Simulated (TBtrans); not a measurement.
# Alkanedithiol-2 between adatoms on two Al(111) faces, 3 x 3 cell: one junction, two ways to compute it

The conductance of alkanedithiol-2 between adatoms on two Al(111) faces, 3 x 3 cell, counted for one cell of the surface net, at zero bias, for electrons of each energy, on one geometry (PBE, SIESTA), by DZP basis; SZP basis. SZ, SZP and DZP are atomic-orbital bases of growing size. The atoms stand where they were built, without relaxation. Both spins are treated alike.

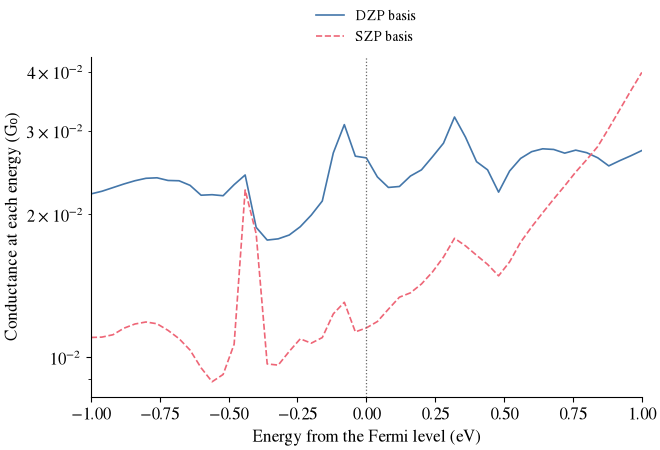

| run | conductance at the Fermi level (G₀ = 2e²/h) |
| --- | --- |
| DZP basis | 0.0263 |
| SZP basis | 0.0115 |

At the Fermi level the largest conductance, 0.0263 G₀ (DZP basis), is 2.3 times the smallest, 0.0115 G₀ (SZP basis). Elsewhere in the window they part by up to a factor of 2.5. Peaks and dips narrower than the step between energies can be missed or misdrawn.

Wall times in the study that this comes from, which may hold more runs than are used here (TBtrans, transmission, PBE, Al37H2CS, 82 atoms, k-mesh 4×4×2, transverse mesh 4×4), all on 4 MPI ranks of Arm Neoverse V1, shared host:

| basis | wall time |
| --- | --- |
| DZP | 10 min |
| SZP | 3.5 min |

Each time is that of one step. Some steps read the files of earlier runs, which need not all be listed here.
